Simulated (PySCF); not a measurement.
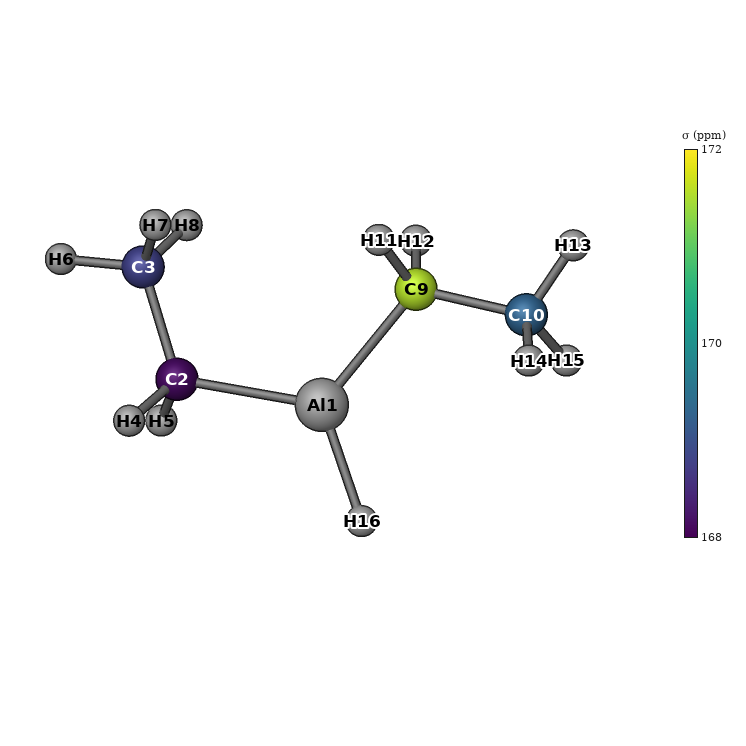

Atoms are coloured by their isotropic NMR shieldings (C only, the others grey). Computed geometry: PBE0-D3(BJ)/def2-SVP optimisation. No frequency run is at hand to confirm it as a minimum. Properties computed with GIAO PBE/pcSseg-1 (pcSseg-2 on Al) NMR shielding, non-relativistic, gas phase (PySCF 2.14.0).

Give the isotropic NMR shieldings of the C atoms atom by atom.

```tsv
atom	σ (ppm)
C2	168.1
C3	168.8
C9	171.5
C10	169.3
```

Timing: the PBE/pcSseg-1 Al:pcSseg-2 NMR shielding run behind this took 58 s of wall time on one thread of Intel Xeon at 2.5 GHz. Shared host.
